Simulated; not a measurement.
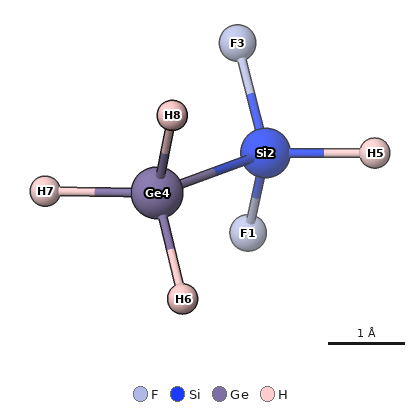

**Figure 1.** The input geometry (ball-and-stick view, seen at a tilt; atoms are numbered from 1 in the order of the input). Sticks mark near contacts. Bond lengths as drawn: F–Si 1.61 Å, Ge–H 1.54 Å, Ge–Si 2.39 Å and H–Si 1.48 Å.

## GeSiH4F2: frequency calculation

System: GeSiH4F2, SMILES F[SiH](F)[GeH3].
Method: B3LYP/6-31G*, RKS.

The geometry was optimised with B3LYP/6-31G*. Figures and captions count atoms from 1; the log counts them from 0 in places.

**The program's output**
```
Functional definition: B3LYP
  name "B3LYP"
  parameter a0 = 0.2
  parameter ax = 0.72
  parameter ac = 0.81
  exchange = (1 - a0 - ax)*slater_x + ax*b88_x + a0*exact_x
  correlation = (1 - ac)*vwn_rpa_c + ac*lyp_c
934 factors; integrals over basis functions are off by at most 3.7e-4 eV
mean field evaluation 1: about -69889.0544 eV, gradient 4.1e1 eV
mean field evaluation 2: about -69885.4575 eV, gradient 6.5e1 eV
mean field evaluation 4: about -69891.4544 eV, gradient 9.2e-1 eV
mean field evaluation 8: about -69891.4694 eV, gradient 9.9e-3 eV
mean field -69891.46937000 eV, -2568.4641252079 hartree, gradient 3.7e-6 eV, S^2 0.000000; 0 other end points of the search recorded, 0 dependent functions left out
the calculation of the forces begins
reference -69891.46963079 eV, -2568.4641347918 hartree; 34, 34 occupied and 58, 58 virtual orbitals, 934 factors
these checks for a lower state are left out or cut short: stability, starts, cluster_reference, orbital_swaps, neighbouring_geometries, increment
934 factors; integrals over basis functions are off by at most 3.7e-4 eV
mean field evaluation 16: about -69891.4554 eV, gradient 9.8e-2 eV
mean field -69891.46936177 eV, -2568.4641249055 hartree, gradient 2.8e-6 eV, S^2 0.000000; 0 other end points of the search recorded, 0 dependent functions left out
[... from here on the field's lines of each further geometry are left out, up to the last ...]
the calculation of the forces begins
reference -69891.46960987 eV, -2568.4641340231 hartree; 34, 34 occupied and 58, 58 virtual orbitals, 934 factors
these checks for a lower state are left out or cut short: stability, starts, cluster_reference, orbital_swaps, neighbouring_geometries, increment
934 factors; integrals over basis functions are off by at most 3.7e-4 eV
mean field -69891.46934855 eV, -2568.4641244198 hartree, gradient 9.5e-7 eV, S^2 0.000000; 0 other end points of the search recorded, 0 dependent functions left out
the calculation of the forces begins
reference -69891.46960934 eV, -2568.4641340037 hartree; 34, 34 occupied and 58, 58 virtual orbitals, 934 factors
Total energy: -69891.46963079 eV, -2568.4641347918 hartree
Atom 0 at     1.317037    -1.434132     1.213427 Å, force     0.000026     0.000205     0.000273 eV/Å
Atom 1 at     1.151805    -0.132935     0.281568 Å, force    -0.000091    -0.000204    -0.000138 eV/Å
Atom 2 at     2.006721    -0.389969    -1.057024 Å, force     0.000101     0.000269     0.000025 eV/Å
Atom 3 at    -1.149873     0.163932    -0.281058 Å, force     0.000454    -0.000144     0.000069 eV/Å
Atom 4 at     1.762904     1.016321     0.995739 Å, force    -0.000172    -0.000132    -0.000151 eV/Å
Atom 5 at    -1.978914     0.392815     1.002080 Å, force     0.000091    -0.000014    -0.000034 eV/Å
Atom 6 at    -1.705214    -1.073103    -1.017187 Å, force    -0.000481     0.000053    -0.000157 eV/Å
Atom 7 at    -1.312467     1.399972    -1.193145 Å, force     0.000072    -0.000033     0.000113 eV/Å
Dipole moment:    -0.192617     0.242448     0.052985 e Å
Vibrations: 83.55 135.36 179.49 303.91 361.69 466.05 495.51 784.83 835.60 846.14 875.23 876.46 901.44 974.93 2106.26 2121.18 2126.59 2272.19 cm⁻¹, zero-point energy 1.038145 eV
```

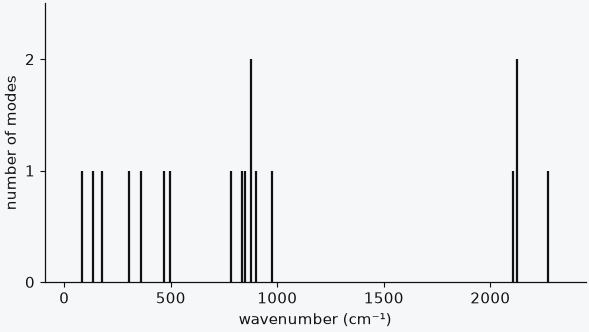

**Figure 2.** Harmonic vibrational wavenumbers from the force constants; neighbouring modes closer than 10 cm⁻¹ are counted in one stick. 18 modes from 84 to 2272 cm⁻¹, none imaginary.

This output came from the following input.

**Input**
```yaml
basis:
  gaussian: {orbitals: "6-31G*"}
crystal:
  periodic: [false, false, false]
  atoms:
    - symbol: F
      position_ang: [1.317037, -1.434132, 1.213427]
    - symbol: Si
      position_ang: [1.151805, -0.132935, 0.281568]
    - symbol: F
      position_ang: [2.006721, -0.389969, -1.057024]
    - symbol: Ge
      position_ang: [-1.149873, 0.163932, -0.281058]
    - symbol: H
      position_ang: [1.762904, 1.016321, 0.995739]
    - symbol: H
      position_ang: [-1.978914, 0.392815, 1.002080]
    - symbol: H
      position_ang: [-1.705214, -1.073103, -1.017187]
    - symbol: H
      position_ang: [-1.312467, 1.399972, -1.193145]
hamiltonian: {xc: {name: B3LYP}}
phonons: {temperatures: {t_min: 298.15, t_max: 298.15, t_step: 1}}
```

Launch command:
```bash
dft run run.yaml --threads 1 --pin off --max-ram 3480MiB --events-out events.jsonl --progress --plain --runs-dir runs
```

**Results in brief**

| quantity | value |
| --- | --- |
| outcome | converged |
| total energy | −2568.464135 hartree |
| basis functions | 92 |
| largest force | 0.001 eV/Å |
| zero-point energy | 0.038151 hartree |
| dipole moment | 1.51 D |
| wavenumbers, lowest and highest | 84 and 2272 cm⁻¹ |
| hardware | 1 thread of Arm Neoverse V1, 112 GiB of memory available, shared host |
| wall time | 3.1 min |
| peak memory | 0.2 GiB |
